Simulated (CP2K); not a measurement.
# C2H6BN (SMILES [BH3-]C#[N+]C), step by step

Aim: energy and forces (HF/6-31G*), then energy and gradient (HF/6-31G*), then energy and gradient (HF/6-31G*), then energy and forces (HF/6-31G*) of C2H6BN. The setting varied is the exchange memory mib. 

The results are computed with CP2K 2026.2.

## Step 1: The system as given

C2H6BN: 10 atoms, total charge 0, spin state singlet. SMILES: `[BH3-]C#[N+]C`. Geometry: relaxed at GFN2-xTB.

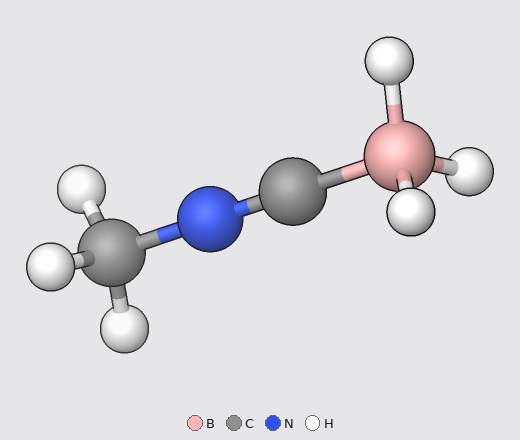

The structure, seen from a chosen angle (boron pink, carbon grey, nitrogen blue, hydrogen white).

## Step 2: Energy and gradient at HF/6-31G(d) (spherical functions) (run 1)

Contents of molecule.inp:

```
&GLOBAL
  PROJECT molecule
  RUN_TYPE ENERGY_FORCE
  PRINT_LEVEL MEDIUM
&END GLOBAL
&FORCE_EVAL
  METHOD QUICKSTEP
  &DFT
    BASIS_SET_FILE_NAME ./6_31gs.basis
    POTENTIAL_FILE_NAME POTENTIAL
    &QS
      METHOD GAPW
      EPS_DEFAULT 1.0E-10
    &END QS
    &MGRID
      CUTOFF 280
      REL_CUTOFF 50
      NGRIDS 4
    &END MGRID
    &POISSON
      PERIODIC NONE
      POISSON_SOLVER MULTIPOLE
    &END POISSON
    &SCF
      SCF_GUESS ATOMIC
      EPS_SCF 1.0E-06
      MAX_SCF 80
      ADDED_MOS 10
      &DIAGONALIZATION
        ALGORITHM STANDARD
      &END DIAGONALIZATION
      &MIXING
        METHOD DIRECT_P_MIXING
        ALPHA 0.4
      &END MIXING
    &END SCF
    &XC
      &XC_FUNCTIONAL NONE
      &END XC_FUNCTIONAL
      &HF
        FRACTION 1
        &SCREENING
          EPS_SCHWARZ 1.0E-09
        &END SCREENING
        &MEMORY
          MAX_MEMORY 0
        &END MEMORY
      &END HF
    &END XC
    &PRINT
      &MOMENTS
        PERIODIC F
        REFERENCE COM
        MAX_MOMENT 1
      &END MOMENTS
      &MO ON
        ENERGIES T
        OCCUPATION_NUMBERS T
        NDIGITS 6
        &EACH
          QS_SCF 0
        &END EACH
        ADD_LAST NUMERIC
      &END MO
      &HIRSHFELD OFF
      &END HIRSHFELD
    &END PRINT
  &END DFT
  &SUBSYS
    &CELL
      ABC 10.7 10.9 11.1
      PERIODIC NONE
    &END CELL
    &COORD
      B     -1.072780     1.180800    -1.293730
      C     -0.283340     0.320470    -0.341760
      N      0.327180    -0.349360     0.391650
      C      1.050220    -1.156210     1.266500
      H     -1.682220     0.427900    -1.989340
      H     -1.785570     1.858750    -0.619240
      H     -0.275000     1.823690    -1.904190
      H      1.455470    -2.013380     0.724350
      H      1.871370    -0.582090     1.700840
      H      0.394670    -1.510580     2.064920
    &END COORD
    &TOPOLOGY
      &CENTER_COORDINATES
      &END CENTER_COORDINATES
    &END TOPOLOGY
    &KIND B
      BASIS_SET 6-31Gs
      POTENTIAL ALL
    &END KIND
    &KIND C
      BASIS_SET 6-31Gs
      POTENTIAL ALL
    &END KIND
    &KIND N
      BASIS_SET 6-31Gs
      POTENTIAL ALL
    &END KIND
    &KIND H
      BASIS_SET 6-31Gs
      POTENTIAL ALL
    &END KIND
  &END SUBSYS
  &PRINT
    &FORCES ON
    &END FORCES
  &END PRINT
&END FORCE_EVAL
```

Run with:

```bash
$ OMP_NUM_THREADS=1 cp2k.psmp molecule.inp > molecule.out
```

Log, shortened:

```text
CP2K| version string:                                       CP2K version 2026.2
[...]
 GLOBAL| Method name                                                        CP2K
[...]
 GLOBAL| Run type                                                   ENERGY_FORCE
[...]
 DFT| Spin restricted Kohn-Sham (RKS) calculation                            RKS
 DFT| Multiplicity                                                             1
[...]
 DFT| Charge                                                                   0
[...]
 QS| Method:                                                                GAPW
[...]
 QS| Density cutoff [a.u.]:                                                140.0
[...]
 QS| Relative density cutoff [a.u.]:                                        25.0
[...]
                             - Atoms:                                         10
[...]
                             - Spherical basis functions:                     68
[...]
 Number of electrons:                                                         30
[...]
     1 P_Mix/Diag. 0.40E+00    2.3     0.71514941      -159.7051683015 -1.60E+02
[...]
    14 DIIS/Diag.  0.66E-06    1.2     0.00000084      -158.3098634072 -4.66E-12
  *** SCF run converged in    14 steps ***
[...]
  Overlap energy of the core charge distribution:               0.00004396412722
  Self energy of the core charge distribution:               -130.74025154331031
  Core Hamiltonian energy:                                    -25.60544703207677
  Hartree energy:                                              51.44331228134156
  Exchange-correlation energy:                                  0.00000000000000
  Hartree-Fock Exchange energy:                               -22.98853201495482
[...]
                     Mulliken Population Analysis
 #  Atom  Element  Kind  Atomic population                           Net charge
       1     B        1          5.155035                             -0.155035
       2     C        2          5.537993                              0.462007
       3     N        3          7.441128                             -0.441128
       4     C        2          6.335629                             -0.335629
       5     H        4          1.072087                             -0.072087
       6     H        4          1.071925                             -0.071925
       7     H        4          1.071643                             -0.071643
       8     H        4          0.771434                              0.228566
       9     H        4          0.771604                              0.228396
      10     H        4          0.771521                              0.228479
 # Total charge                             30.000000                 -0.000000
[...]
 ENERGY| Total FORCE_EVAL ( QS ) energy [hartree]           -158.309863407219467
 FORCES| Atomic forces [hartree/bohr]
 FORCES|   Atom     x               y               z               |f|
 FORCES|      1 -1.90691516E-02  2.09867282E-02 -2.27855936E-02   3.63766214E-02
 FORCES|      2  5.78195188E-02 -6.32553506E-02  6.92486374E-02   1.10180352E-01
 FORCES|      3 -4.85050198E-02  5.31616715E-02 -5.80468975E-02   9.24572473E-02
 FORCES|      4  1.61479668E-02 -1.78981337E-02  1.94005362E-02   3.09431871E-02
 FORCES|      5 -4.21899806E-03 -5.38614041E-03 -4.79703010E-03   8.35595303E-03
 FORCES|      6 -4.82581410E-03  4.48868646E-03  4.83119306E-03   8.17173263E-03
 FORCES|      7  5.72954120E-03  4.24397226E-03 -4.04716737E-03   8.19868933E-03
 FORCES|      8 -2.57695251E-03  5.68407054E-03  4.05389731E-03   7.44200413E-03
 FORCES|      9 -5.39203595E-03 -4.23899308E-03 -2.66299687E-03   7.35762641E-03
 FORCES|     10  4.80717000E-03  2.21683699E-03 -5.20179497E-03   7.42171951E-03
 FORCES| Sum    -8.37752148E-05  3.34817539E-06 -7.21647702E-06
 FORCES| Total atomic force                                       8.41520911E-05
[...]
```

It took 26 s on 1 thread of Intel Xeon Platinum 8488C (Sapphire Rapids), shared host; peak memory 0.7 GiB.

## Step 3: Energy and gradient at HF/6-31G(d) (spherical functions) (run 2)

Contents of mol.inp:

```
&GLOBAL
  PROJECT_NAME mol
  RUN_TYPE ENERGY_FORCE
  PRINT_LEVEL MEDIUM
&END GLOBAL
&FORCE_EVAL
  METHOD Quickstep
  &DFT
    BASIS_SET_FILE_NAME ./6_31gs.basis
    POTENTIAL_FILE_NAME POTENTIAL
    &QS
      METHOD GAPW
      EPS_DEFAULT 1.0E-10
    &END QS
    &MGRID
      CUTOFF 280
      REL_CUTOFF 50
      NGRIDS 4
    &END MGRID
    &POISSON
      PERIODIC NONE
      POISSON_SOLVER MULTIPOLE
    &END POISSON
    &SCF
      SCF_GUESS ATOMIC
      EPS_SCF 1.0E-06
      MAX_SCF 80
      ADDED_MOS 10
      &DIAGONALIZATION
        ALGORITHM STANDARD
      &END DIAGONALIZATION
      &MIXING
        METHOD DIRECT_P_MIXING
        ALPHA 0.4
      &END MIXING
    &END SCF
    &XC
      &XC_FUNCTIONAL NONE
      &END XC_FUNCTIONAL
      &HF
        FRACTION 1
        &SCREENING
          EPS_SCHWARZ 1.0E-09
        &END SCREENING
        &MEMORY
          MAX_MEMORY 5
        &END MEMORY
      &END HF
    &END XC
    &PRINT
      &MOMENTS
        PERIODIC F
        REFERENCE COM
        MAX_MOMENT 1
      &END MOMENTS
      &MO ON
        ENERGIES T
        OCCUPATION_NUMBERS T
        NDIGITS 6
        &EACH
          QS_SCF 0
        &END EACH
        ADD_LAST NUMERIC
      &END MO
      &HIRSHFELD OFF
      &END HIRSHFELD
    &END PRINT
  &END DFT
  &SUBSYS
    &CELL
      ABC 10.7 10.9 11.1
      PERIODIC NONE
    &END CELL
    &COORD
      B     -1.072780     1.180800    -1.293730
      C     -0.283340     0.320470    -0.341760
      N      0.327180    -0.349360     0.391650
      C      1.050220    -1.156210     1.266500
      H     -1.682220     0.427900    -1.989340
      H     -1.785570     1.858750    -0.619240
      H     -0.275000     1.823690    -1.904190
      H      1.455470    -2.013380     0.724350
      H      1.871370    -0.582090     1.700840
      H      0.394670    -1.510580     2.064920
    &END COORD
    &TOPOLOGY
      &CENTER_COORDINATES
      &END CENTER_COORDINATES
    &END TOPOLOGY
    &KIND B
      BASIS_SET 6-31Gs
      POTENTIAL ALL
    &END KIND
    &KIND C
      BASIS_SET 6-31Gs
      POTENTIAL ALL
    &END KIND
    &KIND N
      BASIS_SET 6-31Gs
      POTENTIAL ALL
    &END KIND
    &KIND H
      BASIS_SET 6-31Gs
      POTENTIAL ALL
    &END KIND
  &END SUBSYS
  &PRINT
    &FORCES ON
    &END FORCES
  &END PRINT
&END FORCE_EVAL
```

Run with:

```bash
$ OMP_NUM_THREADS=1 cp2k.psmp mol.inp > mol.out
```

Log, shortened:

```text
CP2K| version string:                                       CP2K version 2026.2
[...]
 GLOBAL| Method name                                                        CP2K
[...]
 GLOBAL| Run type                                                   ENERGY_FORCE
[...]
 DFT| Spin restricted Kohn-Sham (RKS) calculation                            RKS
 DFT| Multiplicity                                                             1
[...]
 DFT| Charge                                                                   0
[...]
 QS| Method:                                                                GAPW
[...]
 QS| Density cutoff [a.u.]:                                                140.0
[...]
 QS| Relative density cutoff [a.u.]:                                        25.0
[...]
                             - Atoms:                                         10
[...]
                             - Spherical basis functions:                     68
[...]
 Number of electrons:                                                         30
[...]
     1 P_Mix/Diag. 0.40E+00    2.4     0.71514941      -159.7051683015 -1.60E+02
[...]
    14 DIIS/Diag.  0.66E-06    0.9     0.00000084      -158.3098634072 -4.66E-12
  *** SCF run converged in    14 steps ***
[...]
  Overlap energy of the core charge distribution:               0.00004396412722
  Self energy of the core charge distribution:               -130.74025154331031
  Core Hamiltonian energy:                                    -25.60544703207677
  Hartree energy:                                              51.44331228134156
  Exchange-correlation energy:                                  0.00000000000000
  Hartree-Fock Exchange energy:                               -22.98853201495482
[...]
  Dipole moment [Debye]
    X=  0.3468860E+01 Y= -0.3814991E+01 Z=  0.4186251E+01  Total=      6.6416747
  Decoupling Energy:                                               0.0013728701
 ENERGY| Total FORCE_EVAL ( QS ) energy [hartree]           -158.309863407219467
[...]
```

Wall time 22 s (1 thread of Intel Xeon Platinum 8488C (Sapphire Rapids), shared host); peak memory 0.7 GiB.

Run 3 isn't shown in full; the table further down has it.

## Step 4: Energy and forces at HF/6-31G(d) (spherical functions) (run 4)

Contents of job.inp:

```
&global
  project job
  run_type ENERGY_FORCE
  print_level MEDIUM
&end global

&force_eval
  method QUICKSTEP
  &dft
    basis_set_file_name ./6_31gs.basis
    potential_file_name POTENTIAL
    # Quickstep
    &qs
      method GAPW
      eps_default 1.0E-10
    &end qs
    &mgrid
      cutoff 280
      rel_cutoff 50
      ngrids 4
    &end mgrid
    &poisson
      periodic NONE
      poisson_solver MULTIPOLE
    &end poisson
    # self-consistent field
    &scf
      scf_guess ATOMIC
      eps_scf 1.0E-06
      max_scf 80
      added_mos 10
      &diagonalization
        algorithm STANDARD
      &end diagonalization
      &mixing
        method DIRECT_P_MIXING
        alpha 0.4
      &end mixing
    &end scf
    &xc
      &xc_functional NONE
      &end xc_functional
      &hf
        fraction 1
        &screening
          eps_schwarz 1.0E-09
        &end screening
        &memory
          max_memory 1000
        &end memory
      &end hf
    &end xc
    # extra output
    &print
      &moments
        periodic F
        reference COM
        max_moment 1
      &end moments
      &mo ON
        energies T
        occupation_numbers T
        ndigits 6
        &each
          qs_scf 0
        &end each
        add_last NUMERIC
      &end mo
      &hirshfeld OFF
      &end hirshfeld
    &end print
  &end dft
  &subsys
    # box in angstrom
    &cell
      abc 10.7 10.9 11.1
      periodic NONE
    &end cell
    &coord
      B     -1.072780     1.180800    -1.293730
      C     -0.283340     0.320470    -0.341760
      N      0.327180    -0.349360     0.391650
      C      1.050220    -1.156210     1.266500
      H     -1.682220     0.427900    -1.989340
      H     -1.785570     1.858750    -0.619240
      H     -0.275000     1.823690    -1.904190
      H      1.455470    -2.013380     0.724350
      H      1.871370    -0.582090     1.700840
      H      0.394670    -1.510580     2.064920
    &end coord
    &topology
      &center_coordinates
      &end center_coordinates
    &end topology
    &kind B
      basis_set 6-31Gs
      potential ALL
    &end kind
    &kind C
      basis_set 6-31Gs
      potential ALL
    &end kind
    &kind N
      basis_set 6-31Gs
      potential ALL
    &end kind
    &kind H
      basis_set 6-31Gs
      potential ALL
    &end kind
  &end subsys
  &print
    &forces ON
    &end forces
  &end print
&end force_eval
```

Run with:

```bash
$ OMP_NUM_THREADS=1 cp2k.psmp job.inp > job.out
```

Log, shortened:

```text
CP2K| version string:                                       CP2K version 2026.2
[...]
 GLOBAL| Method name                                                        CP2K
[...]
 GLOBAL| Run type                                                   ENERGY_FORCE
[...]
 DFT| Spin restricted Kohn-Sham (RKS) calculation                            RKS
 DFT| Multiplicity                                                             1
[...]
 DFT| Charge                                                                   0
[...]
 QS| Method:                                                                GAPW
[...]
 QS| Density cutoff [a.u.]:                                                140.0
[...]
 QS| Relative density cutoff [a.u.]:                                        25.0
[...]
                             - Atoms:                                         10
[...]
                             - Spherical basis functions:                     68
[...]
 Number of electrons:                                                         30
[...]
     1 P_Mix/Diag. 0.40E+00    2.3     0.71514941      -159.7051683015 -1.60E+02
[...]
    14 DIIS/Diag.  0.66E-06    0.4     0.00000084      -158.3098634072 -4.66E-12
  *** SCF run converged in    14 steps ***
[...]
  Overlap energy of the core charge distribution:               0.00004396412722
  Self energy of the core charge distribution:               -130.74025154331031
  Core Hamiltonian energy:                                    -25.60544703207677
  Hartree energy:                                              51.44331228134156
  Exchange-correlation energy:                                  0.00000000000000
  Hartree-Fock Exchange energy:                               -22.98853201495482
[...]
  Dipole moment [Debye]
    X=  0.3468860E+01 Y= -0.3814991E+01 Z=  0.4186251E+01  Total=      6.6416747
  Decoupling Energy:                                               0.0013728701
 ENERGY| Total FORCE_EVAL ( QS ) energy [hartree]           -158.309863407219467
[...]
```

Run time: 15 s. Hardware: 1 thread of Intel Xeon Platinum 8488C (Sapphire Rapids), shared host; peak memory 0.7 GiB.

## Step 5: Overview of the runs

```tsv
run	exchange memory mib	energy (Eh)	dipole moment (D)	HOMO energy (eV)	LUMO energy (eV)	wall time
1	0	-158.309863	6.64	-11.24	4.15	26 s
2	5	-158.309863	6.64	-11.24	4.15	22 s
3	50	-158.309863	6.64	-11.24	4.15	15 s
4	1000	-158.309863	6.64	-11.24	4.15	15 s
```

## Step 6: Summary of results

| quantity | value |
| --- | --- |
| run 4, HF/6-31G*: total energy | -158.30986 Eh |
| run 4, HF/6-31G*: dipole moment | 6.64 D |
| run 4, HF/6-31G*: HOMO energy | -11.24 eV |
| run 4, HF/6-31G*: LUMO energy | 4.15 eV |
| run 4, HF/6-31G*: HOMO–LUMO gap | 15.39 eV |
| run 4, HF/6-31G*: largest force on an atom | 5.666 eV/Å |

Of the runs within 0.1 mEh of the first, run 4 is fastest: 15 s against 26 s. The total energy agrees within 0.001 eV over the runs. All runs together took 78 s, the longest 26 s.
